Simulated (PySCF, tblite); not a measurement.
**C₃H₁₀BrNSi₂: geometry, infrared bands and NMR shifts**

Aim: predict the infrared bands and NMR shifts of C₃H₁₀BrNSi₂ (`C=N[Si@@H](Br)[SiH](C)C`).

Programs: tblite 0.8.0 and PySCF 2.14.0, with density-fitted response routines of our own. Each step states its level of theory. These are calculated values for one molecule in the gas phase, unless marked as measured. Atoms are numbered from 0 throughout.

### 1 Starting geometry

17 atoms, charge 0, multiplicity 1; geometry from: force field or distance geometry start.

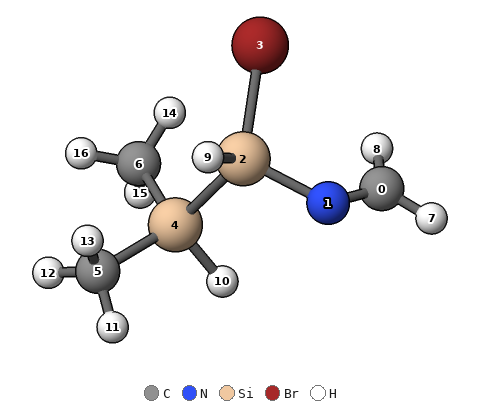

As it starts; carbon grey, nitrogen blue, silicon light orange, bromine red, hydrogen white, atoms numbered; sticks join atoms by distance.

### 2 Relaxing the molecule with GFN2-xTB

Job settings and geometry (Å):

```
{"job": {"kind": "relax", "xc": "GFN2-xTB", "basis": "xTB"}, "charge": 0, "multiplicity": 1}
C      3.041900    -0.869200    -0.766500
N      2.050800    -1.495200    -0.242100
Si     0.930700    -0.734800     0.890200
Br     2.017100     0.891200     2.023700
Si    -0.722100     0.144500    -0.339600
C     -2.348500    -0.767700    -0.074000
C     -0.933100     1.939000     0.127900
H      3.671700    -1.437700    -1.434400
H      3.231300     0.193200    -0.557600
H      0.379300    -1.754600     1.800600
H     -0.348600    -0.008900    -1.746600
H     -2.493400    -1.542700    -0.842700
H     -3.205000    -0.087100    -0.084800
H     -2.279900    -1.271100     0.893300
H     -0.041500     2.333000     0.632000
H     -1.136700     2.499500    -0.771400
H     -1.820900     1.980400     0.781100
```

The run is started by

```console
OMP_NUM_THREADS=1 python probes_run.py task.json out
```

One launch serves the whole session: the jobs run in the order shown.

The log of the run:

```text
step      E/eV     max force
  0    -598.18552    2.116
  1    -598.27249    1.857
  2    -598.33620    0.566
  3    -598.38328    0.674
  4    -598.43957    0.870
  5    -598.47781    0.520
  6    -598.49777    0.300
  7    -598.51237    0.333
  8    -598.52668    0.374
  9    -598.53793    0.279
 10    -598.54710    0.229
 11    -598.55411    0.200
 12    -598.56070    0.280
 13    -598.56789    0.262
 14    -598.57366    0.154
 15    -598.57742    0.156
 16    -598.58087    0.137
 17    -598.58488    0.167
 18    -598.58916    0.166
 19    -598.59296    0.155
 20    -598.59581    0.114
 21    -598.59824    0.153
 22    -598.60070    0.164
 23    -598.60285    0.127
 24    -598.60465    0.118
 25    -598.60640    0.123
 26    -598.60817    0.143
 27    -598.61018    0.130
 28    -598.61255    0.159
 29    -598.61491    0.135
 30    -598.61691    0.138
 31    -598.61851    0.105
 32    -598.61985    0.119
 33    -598.62109    0.126
 34    -598.62224    0.090
 35    -598.62343    0.100
 36    -598.62488    0.109
 37    -598.62665    0.163
 38    -598.62857    0.188
 39    -598.63053    0.166
 40    -598.63273    0.126
 41    -598.63515    0.130
 42    -598.63695    0.281
 43    -598.63933    0.149
 44    -598.64116    0.083
 45    -598.64290    0.105
 46    -598.64409    0.103
 47    -598.64633    0.110
 48    -598.64822    0.128
 49    -598.65028    0.115
 50    -598.65184    0.118
 51    -598.65286    0.069
 52    -598.65353    0.068
 53    -598.65406    0.091
 54    -598.65493    0.101
 55    -598.65629    0.099
 56    -598.65850    0.119
 57    -598.66031    0.142
 58    -598.66230    0.137
 59    -598.66388    0.085
 60    -598.66495    0.072
 61    -598.66581    0.071
 62    -598.66670    0.083
 63    -598.66747    0.072
 64    -598.66818    0.073
 65    -598.66881    0.060
 66    -598.66957    0.054
 67    -598.67014    0.056
 68    -598.67078    0.042
 69    -598.67116    0.047
 70    -598.67147    0.050
 71    -598.67186    0.054
 72    -598.67255    0.062
 73    -598.67357    0.084
 74    -598.67471    0.084
 75    -598.67562    0.059
 76    -598.67608    0.043
 77    -598.67627    0.038
 78    -598.67637    0.037
 79    -598.67655    0.029
 80    -598.67668    0.023
 81    -598.67684    0.032
 82    -598.67698    0.038
 83    -598.67727    0.050
 84    -598.67761    0.049
 85    -598.67795    0.031
 86    -598.67819    0.028
 87    -598.67836    0.026
 88    -598.67853    0.027
 89    -598.67875    0.032
 90    -598.67903    0.037
 91    -598.67934    0.034
 92    -598.67968    0.037
 93    -598.67997    0.047
 94    -598.68019    0.038
 95    -598.68040    0.028
 96    -598.68063    0.025
 97    -598.68077    0.025
 98    -598.68094    0.029
 99    -598.68112    0.031
100    -598.68136    0.031
101    -598.68160    0.028
102    -598.68177    0.023
103    -598.68185    0.018
104    -598.68188    0.017
105    -598.68191    0.017
106    -598.68199    0.018
107    -598.68207    0.026
108    -598.68218    0.029
109    -598.68227    0.020
110    -598.68233    0.019
111    -598.68237    0.020
112    -598.68242    0.022
113    -598.68250    0.030
114    -598.68259    0.026
115    -598.68267    0.025
116    -598.68274    0.023
117    -598.68280    0.018
118    -598.68286    0.014
119    -598.68290    0.010
```

Along the way: (not every step is listed)

```tsv
step	energy from step 0 (eV)	largest force (eV/Å)
0	0.0000	2.1162
1	-0.0870	1.8567
2	-0.1507	0.5664
3	-0.1978	0.6739
4	-0.2541	0.8703
5	-0.2923	0.5199
6	-0.3122	0.2999
7	-0.3269	0.3326
8	-0.3412	0.3739
18	-0.4036	0.1663
28	-0.4270	0.1592
38	-0.4430	0.1880
48	-0.4627	0.1282
58	-0.4768	0.1373
68	-0.4853	0.0417
78	-0.4909	0.0366
88	-0.4930	0.0271
98	-0.4954	0.0293
108	-0.4967	0.0287
114	-0.4971	0.0260
115	-0.4972	0.0247
116	-0.4972	0.0232
117	-0.4973	0.0181
118	-0.4973	0.0141
119	-0.4974	0.0100
```

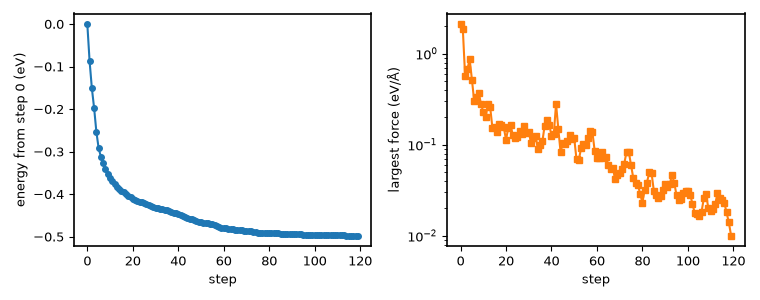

Energy and largest force along the relaxation.

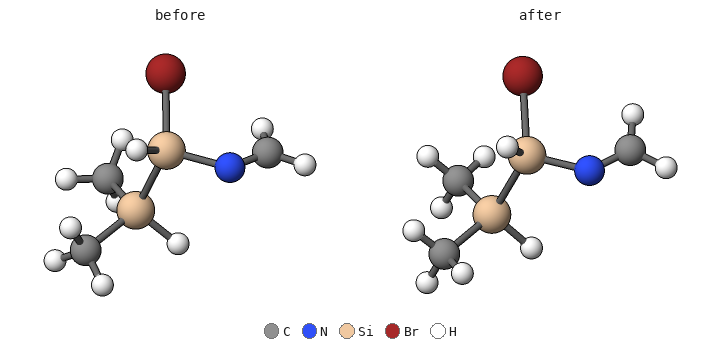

Before and after, at one scale.

Close pairs (by a distance rule), those that changed most:

```tsv
bond	before (Å)	after (Å)	change (Å)
Si2–Si4	2.240	2.317	+0.077
N1–Si2	1.765	1.717	-0.048
Si4–C6	1.866	1.902	+0.036
C0–N1	1.284	1.249	-0.035
Si2–H9	1.474	1.458	-0.016
C6–H16	1.103	1.088	-0.015
Si4–C5	1.884	1.899	+0.015
C5–H11	1.101	1.086	-0.015
```

The final coordinates are the input of the step that follows.

### 3 Vibrational analysis with GFN2-xTB

Job settings and geometry (Å):

```
{"job": {"kind": "ir", "xc": "GFN2-xTB", "basis": "xTB"}, "charge": 0, "multiplicity": 1}
C      3.215020    -1.071436    -0.676776
N      2.052597    -1.393045    -0.350902
Si     0.928198    -0.711358     0.753120
Br     1.983185     0.829142     2.036053
Si    -0.811996     0.262358    -0.426535
C     -2.369226    -0.784417    -0.136434
C     -1.109584     2.035758     0.194707
H      3.731346    -1.640035    -1.444367
H      3.770099    -0.239405    -0.232357
H      0.718584    -1.797816     1.702945
H     -0.510521     0.306461    -1.869486
H     -2.228733    -1.807406    -0.473287
H     -3.215698    -0.375528    -0.679641
H     -2.643606    -0.818506     0.914776
H     -0.226002     2.656995     0.072131
H     -1.923359     2.511545    -0.346265
H     -1.367302     2.048722     1.251333
```

The log of the run:

```text
mode    cm-1     km/mol
  1      -9.1      0.48
  2      64.3      1.41
  3      75.0      0.56
  4      91.0      7.74
  5     121.5      0.01
  6     129.5      0.13
  7     140.5      3.75
  8     160.2      1.40
  9     181.7     38.57
 10     198.9      7.24
 11     309.9      3.30
 12     351.4     43.82
 13     433.5      6.05
 14     477.2      5.13
 15     598.5    210.96
 16     603.4    158.87
 17     654.9    218.42
 18     672.1     82.56
 19     700.9     15.93
 20     754.8      8.46
 21     782.9     94.44
 22     792.5      1.05
 23     821.7    136.72
 24     827.7     86.08
 25     846.0    252.59
 26     992.9      7.00
 27    1141.5     15.65
 28    1373.7     15.10
 29    1377.1      6.43
 30    1448.5      3.45
 31    1476.7      1.45
 32    1479.6      3.20
 33    1486.9      0.31
 34    1491.6      1.35
 35    1741.2     46.02
 36    2157.0    302.97
 37    2284.3    240.13
 38    2877.9     54.08
 39    2989.9     44.92
 40    3022.4     11.98
 41    3027.9     52.83
 42    3029.7     14.39
 43    3033.0     17.49
 44    3038.3     24.33
 45    3043.7     20.65
```

The strongest bands and the atoms that carry them (share of the mass-weighted mode):

```tsv
cm⁻¹	km/mol	atoms
598	211.0	H10 80 %
603	158.9	H10 79 %
655	218.4	H9 74 %
783	94.4	Si2 44 %, N1 32 %, C0 11 %
822	136.7	H11 29 %, Si4 20 %, C5 13 %, H13 11 %
846	252.6	H15 22 %, H12 21 %, Si4 11 %
2157	303.0	H10 97 %
2284	240.1	H9 97 %
```

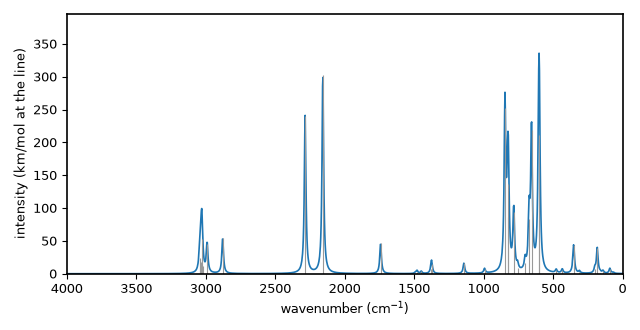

The infrared spectrum from these modes, unscaled. Lines are broadened to a width of 14 cm⁻¹ (Lorentzian).

### 4 NMR shieldings: PBE0/pcSseg-1

The job, as its differences from that of step 3:

```diff
@@ -1,2 +1,2 @@
-{"job": {"kind": "ir", "xc": "GFN2-xTB", "basis": "xTB"}, "charge": 0, "multiplicity": 1}
+{"job": {"kind": "nmr", "xc": "PBE0", "basis": "pcSseg-1"}, "charge": 0, "multiplicity": 1}
 C      3.215020    -1.071436    -0.676776
```

Method: GIAO PBE0/pcSseg-1 NMR shielding, non-relativistic, gas phase.

The log of the run:

```text
coarse grid: 65536 points
cycle   1  E = -3327.1424009873  dE = -7.512e-01  |g| = 8.534e-01  |ddm| = 3.762e+00
cycle   2  E = -3327.0798927873  dE =  6.251e-02  |g| = 8.162e-01  |ddm| = 1.052e+00
cycle   3  E = -3327.2018763960  dE = -1.220e-01  |g| = 3.148e-01  |ddm| = 8.179e-01
cycle   4  E = -3327.2210777157  dE = -1.920e-02  |g| = 8.763e-02  |ddm| = 2.540e-01
cycle   5  E = -3327.2229212151  dE = -1.843e-03  |g| = 1.643e-02  |ddm| = 8.465e-02
cycle   6  E = -3327.2229766326  dE = -5.542e-05  |g| = 2.339e-03  |ddm| = 1.446e-02
cycle   7  E = -3327.2229772598  dE = -6.272e-07  |g| = 9.281e-04  |ddm| = 3.304e-03
final grid: 135264 points
cycle   8  E = -3327.2230016603  dE =  4.520e-08  |g| = 1.194e-03  |ddm| = 3.144e-03
cycle   9  E = -3327.2230014856  dE =  1.747e-07  |g| = 1.497e-03  |ddm| = 2.933e-03
cycle  10  E = -3327.2230019811  dE = -4.955e-07  |g| = 1.027e-04  |ddm| = 1.581e-03
cycle  11  E = -3327.2230019834  dE = -2.216e-09  |g| = 2.006e-05  |ddm| = 9.605e-05
cycle  12  E = -3327.2230019835  dE = -8.822e-11  |g| = 6.171e-06  |ddm| = 2.641e-05
converged SCF energy = -3327.2230019835

GIAO shielding tensors (ppm)
atom      isotropic    diamagn.    paramagn.     s11        s22        s33       span
  0 C       14.324     251.824    -237.500    -77.708    -14.781    135.462    213.170
  1 N     -147.454     333.866    -481.320   -522.861   -182.924    263.423    786.284
  2 Si     358.806     880.402    -521.596    320.349    364.609    391.461     71.112
  3 Br    2692.860    3127.007    -434.147   2578.232   2663.867   2836.481    258.249
  4 Si     389.977     882.066    -492.089    357.027    400.497    412.408     55.381
  5 C      191.444     253.551     -62.107    187.682    191.259    195.391      7.709
  6 C      190.596     253.946     -63.350    187.966    189.618    194.203      6.236
  7 H       23.179      27.493      -4.315     21.708     23.027     24.801      3.092
  8 H       23.057      30.121      -7.064     20.673     21.422     27.077      6.404
  9 H       25.517      29.508      -3.991     21.344     24.194     31.014      9.670
 10 H       27.481      31.410      -3.929     24.570     25.246     32.628      8.058
 11 H       31.328      30.872       0.456     26.389     28.568     39.027     12.638
 12 H       31.313      29.536       1.778     26.408     28.397     39.136     12.728
 13 H       31.461      31.149       0.312     26.984     29.614     37.784     10.800
 14 H       31.259      31.870      -0.612     25.716     30.234     37.825     12.109
 15 H       31.379      29.899       1.479     26.321     28.333     39.482     13.160
 16 H       31.468      31.584      -0.116     27.498     29.650     37.256      9.757
```

Wall time 73 s (1 thread of Intel Xeon at 2.70GHz, shared host); peak memory 1 GiB.

The references, computed at this level on geometries of the same kind, shield at (ppm): ¹H TMS 31.72, ¹³C TMS 186.9, ²⁹Si TMS 349.2, ¹⁵N NH3 267.7, ⁷⁹Br HBr 2622. Their shielding less the atom's gives the shift. The references are single molecules in the gas phase, so shifts against H2O, NH3, PH3, H3PO4 or CFCl3 are not on the usual liquid scales and can be off by tens of ppm. Atoms listed in one row are averaged.

```tsv
atoms	environment	σ (ppm)	δ (ppm)	δ scaled to CDCl3
C0	C=N carbon	14.3	172.6	166.5
C6	methyl carbon bonded to Si	190.6	-3.7	-5.5
C5	methyl carbon bonded to Si	191.4	-4.5	-6.3
H8	hydrogen on a C=N carbon	23.06	8.66	8.27
H7	hydrogen on a C=N carbon	23.18	8.54	8.16
H9	hydrogen on a silicon bonded to Br, N, Si	25.52	6.20	–
H10	hydrogen on a silicon bonded to 2 C, Si	27.48	4.24	–
H11, H12, H13	hydrogen on a methyl carbon bonded to Si	31.37	0.35	0.43
H14, H15, H16	hydrogen on a methyl carbon bonded to Si	31.37	0.35	0.43
N1	imine nitrogen	-147.5	415.2	–
Si2	silicon bonded to Br, N, Si, H	358.8	-9.6	–
Si4	silicon bonded to 2 C, Si, H	390.0	-40.8	–
Br3	bromine bonded to Si	2693	-71	–
```

The scaled column applies a straight-line fit of computed shieldings to shifts measured in CDCl3, with any fitted terms for Cl, Br or S neighbours (root-mean-square error 0.16 ppm for H, 1.9 ppm for C).

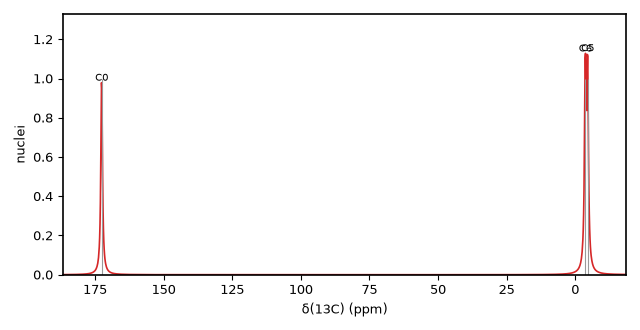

¹³C lines at the computed shifts, without couplings. Lines are broadened to a width of 0.71 ppm (Lorentzian).

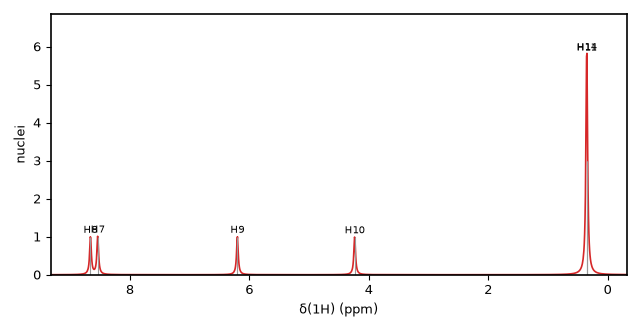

¹H lines at the computed shifts, without couplings. Lines are broadened to a width of 0.03 ppm (Lorentzian).

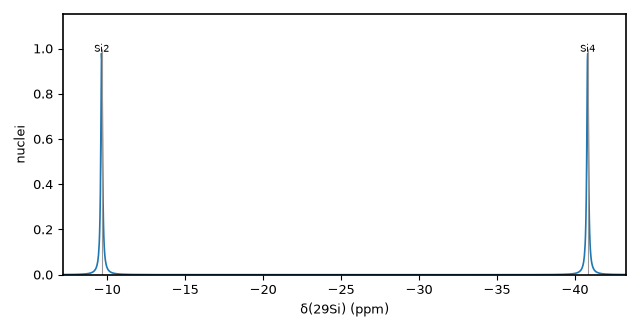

²⁹Si lines at the computed shifts, without couplings. Lines are broadened to a width of 0.12 ppm (Lorentzian).

Charges from the same density, by scheme (e):

```tsv
atoms	Mulliken	IAO	Hirshfeld	ESP fit
C0	0.06	-0.07	0.03	0.31
N1	-0.55	-0.51	-0.24	-0.49
Si2	0.70	0.67	0.28	0.12
Br3	-0.42	-0.32	-0.14	-0.19
Si4	0.43	0.65	0.30	0.71
C5	-0.62	-0.71	-0.21	-0.71
C6	-0.61	-0.70	-0.21	-0.58
```

ESP fit charges:

C0 0.31; N1 -0.49; Si2 0.12; Br3 -0.19; Si4 0.71; C5 -0.71; C6 -0.58; H7 0.02; H8 0.02; H9 0.02; H10 -0.15; H11 0.17; H12 0.17; H13 0.17; H14 0.12; H15 0.15; H16 0.14

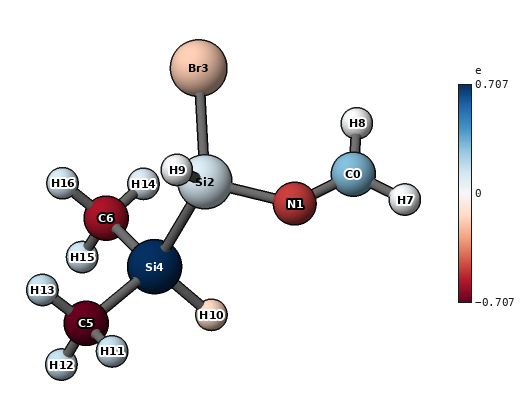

ESP fit charges, as colours on the atoms.

Mayer bond orders: C0–N1 1.95, N1–Si2 0.99, Si2–Br3 0.83, Si2–Si4 0.88, Si4–C5 0.95, Si4–C6 0.97.

### 5 Summary of results

```
                                                              quantity                                   value
                             strongest single infrared mode (GFN2-xTB)                   2157 cm⁻¹, 303 km/mol
                                          zero-point energy (GFN2-xTB)                           76.2 kcal/mol
                                ¹³C shifts against TMS (PBE0/pcSseg-1)                   172.6, -3.7, -4.5 ppm
¹H shifts against TMS (PBE0/pcSseg-1, means over atoms taken as alike)  8.66, 8.54, 6.20, 4.24, 0.35, 0.35 ppm
                                ¹⁵N shifts against NH3 (PBE0/pcSseg-1)                               415.2 ppm
                               ²⁹Si shifts against TMS (PBE0/pcSseg-1)                         -9.6, -40.8 ppm
                               ⁷⁹Br shifts against HBr (PBE0/pcSseg-1)                                 -71 ppm
```

**Reading.** Relaxing lowered the energy by 0.497 eV in 119 steps; the close pair that moved most is Si2–Si4, from 2.240 to 2.317 Å. The lowest mode is slightly imaginary (9i cm⁻¹), a soft motion within the noise of the Hessian, so the minimum is not strictly shown. The strongest single mode, at 2157 cm⁻¹, moves mainly H10. GFN2-xTB is a fitted tight-binding method: band positions and strengths are rough. Its intensities can rank the bands wrongly. At PBE0/pcSseg-1: The widest tensor belongs to N1: span 786 ppm, with a paramagnetic part of -481 ppm. Spin-orbit coupling is left out, which matters for shieldings and couplings at and beside the heavy atoms.
